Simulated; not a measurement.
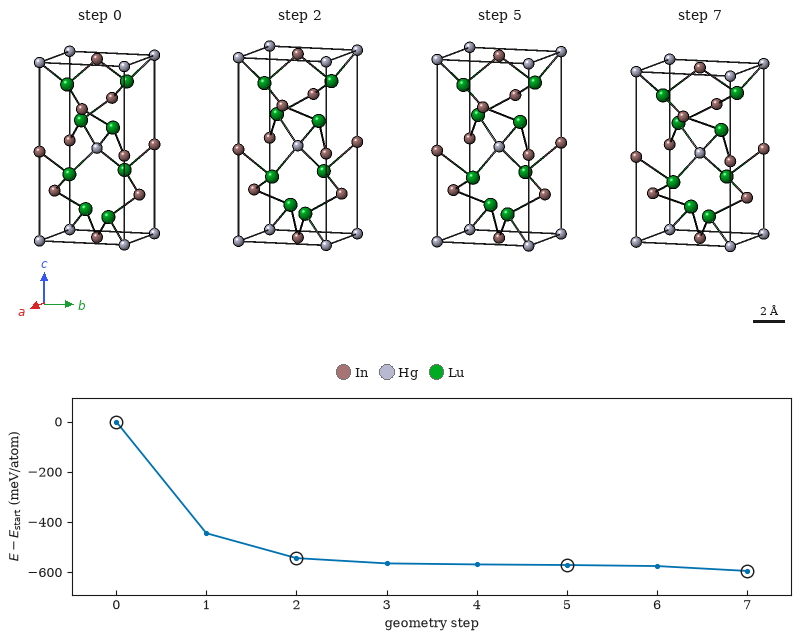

Frames of a relaxation of crystalline Lu4In2Hg (a generated structure, set up in I-4), marked on the history of the run. A ball-and-stick model of the conventional cell (2 times the calculation's cell), seen slightly off an axis. Lengths and directions refer to the drawn axes.

The calculation used DFT, PAW plane waves, r2SCAN. Set-up: plane-wave cutoff 500 eV; k-point mesh 4 × 4 × 4; occupations fermi dirac; smearing width 0.1 eV; no spin polarisation; cell and atoms relaxed; at most 40 steps.

What happens along the run?

Answer. The run was cut off at its time limit before the relaxation converged, so the last structure is only a point on the way. The largest moves relative to the cell, 0.42 Å, are those of Lu atoms. In and Hg stay in place. Cell: a = b 5.868 → 6.511 Å (+11.0 %), c 11.734 → 11.210 Å (−4.5 %). Volume +17.6 %. Some distances before and after: Lu–Lu 3.817 → 3.307 Å, In–Lu 2.616 → 3.035 Å, In–Lu 2.616 → 3.010 Å, Lu–Lu 3.817 → 3.590 Å. Among the angles between lasting bonds that change: Lu–In–Lu 117.9° → 138.8°, In–Lu–In 105.0° → 90.6°, In–Lu–Hg 105.0° → 94.6°. The space group stays I-4 (No. 82). Over 7 geometry steps the energy falls by 595 meV per atom. The largest force component goes from 2.2 to 0.073 eV/Å. The pressure goes from 15.78 to −0.51 GPa. From step 0 to 2: Lu atoms move most (0.40 Å), volume +9.9 %, energy −544 meV per atom. From step 2 to 5: Lu atoms move most (0.07 Å), volume +8.3 %, energy −27.5 meV per atom. From step 5 to 7: Lu atoms move most (0.02 Å), volume −1.1 %, energy −23.6 meV per atom.

```tsv
step	E − E(0), meV/atom	largest force component, eV/Å	pressure, GPa	volume, Å³/atom
0	0.00	2.1615	15.78	28.859
1	-444.41	1.0569	5.12	31.545
2	-543.61	0.1760	2.99	31.715
3	-564.67	0.1397	0.83	33.370
4	-568.72	0.0466	-0.05	34.091
5	-571.11	0.0453	-0.38	34.338
6	-575.24	0.0651	-0.52	34.367
7	-594.72	0.0732	-0.51	33.946
```

Time and hardware: the run behind this (7 atoms in its input) was stopped at its time limit after 6.3 min of wall time on one thread (processor not recorded). Command: `dft run input.yaml --threads 1 --pin off --max-ram 2560MiB --backend cpu --events-out ev --progress --plain --runs-dir out`. The program was a development build.
